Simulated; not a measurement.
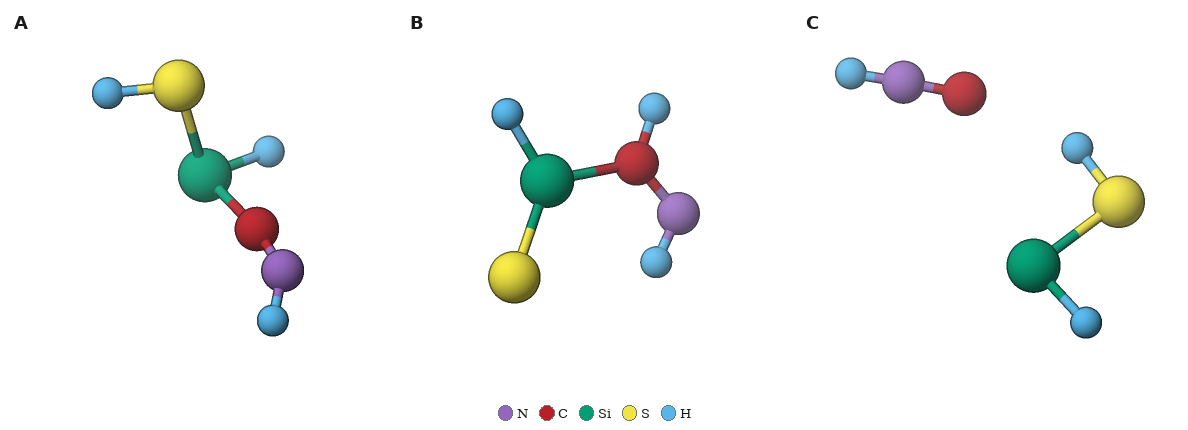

3 stationary structures of one formula. Geometries: PBE0-D4/def2-TZVP. Electronic energies: RHF-CCSD(T) (frozen core)/def2-TZVPP, without zero-point energy. No frequency run is at hand to confirm each as a minimum. Each is one conformer, not always the lowest.

### Rank them by energy, lowest first.

B is lowest (Cs); A lies 0.965 eV above it (C1), C lies 1.487 eV above it.

Cost: 3 timed runs behind this (CCSD(T)/def2-TZVPP; inputs of 7 atoms) took 42 to 45 s of wall time each, on 2 threads of Arm Neoverse V1. The hosts were shared with other jobs. The program was a development build.
